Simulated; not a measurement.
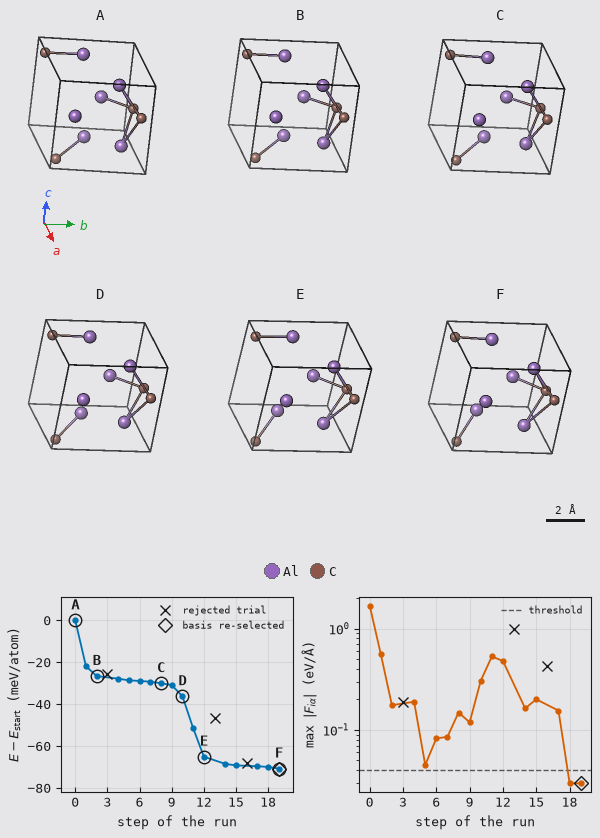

Frames of a relaxation of a crystal of Al$_{3}$C$_{2}$ (a generated structure, set up in P1) (coarse preliminary run), marked on the history of the run. Style: ball-and-stick. Shown: the cell of the calculation, from a free direction.

Level of theory: DFT PBE, scalar-relativistic, plane waves, PAW. Set-up: plane-wave cutoff 420 eV; k-point mesh 4 × 4 × 4; occupations gaussian; smearing width 0.1 eV; no spin polarisation; cell and atoms relaxed; force threshold 0.04 eV/Å; at most 70 steps.

Q: What happens along the run?

A: An Al atom moves most relative to the cell: 0.88 Å along [1 −3 2]. Largest moves by element: Al 0.88 Å, C 0.36 Å. The drawn cell changes as follows: a 4.301 → 4.300 Å (0.0 %), b 5.163 → 5.400 Å (+4.6 %), c 7.365 → 6.625 Å (−10.1 %), α 83.4° → 76.8°, β 73.7° → 78.1°, γ 67.6° → 65.3°; the volume changes by −6.9 %. Some distances before and after: Al–C 3.833 → 2.248 Å, Al–C 3.515 → 2.082 Å, Al–C 2.520 → 2.657 Å, Al–C 2.173 → 2.088 Å. New bonds form: Al–C (3.51 → 2.08 Å), Al–C (3.83 → 2.25 Å). Among the angles between lasting bonds that change: Al–C–Al 114.1° → 91.6°, Al–C–C 120.8° → 138.5°, C–Al–C 106.4° → 89.4°. The space group stays P1 (No. 1). After 15 accepted moves (19 points after the start) the energy has fallen by 70.7 meV per atom. Largest force component: 1.7 eV/Å at the start, 0.03 eV/Å at the end. Pressure: 0.26 GPa at the start and 0.08 GPa at the end. The line search rejected the trial steps at points 3, 13, 16 of the run. At 1 point the geometry stayed and the basis and grid were re-selected for the new cell (energy shift of 0.8 meV per atom at most each time). From step 0 to 2: an Al atom moves most (0.11 Å), volume +0.3 %, energy −26.5 meV per atom. From step 2 to 8: an Al atom moves most (0.15 Å), volume −2.1 %, energy −3.5 meV per atom. From step 8 to 10: an Al atom moves most (0.24 Å), volume −2.5 %, energy −6.2 meV per atom. From step 10 to 12: an Al atom moves most (0.35 Å), volume −2.2 %, energy −28.8 meV per atom. From step 12 to 19: an Al atom moves most (0.13 Å), volume −0.7 %, energy −5.7 meV per atom.

Timing: the PBE cell relaxation behind this (10 atoms in its input) took 4.3 min on one thread of Intel Xeon at 2.7 GHz, with a peak memory of 0.44 GiB. Command: `dft run input.yaml --threads 1 --pin off --max-ram 2560MiB --backend cpu --events-out ev --progress --plain --runs-dir out`. The host was shared, so the time is rough. The program was a development build.
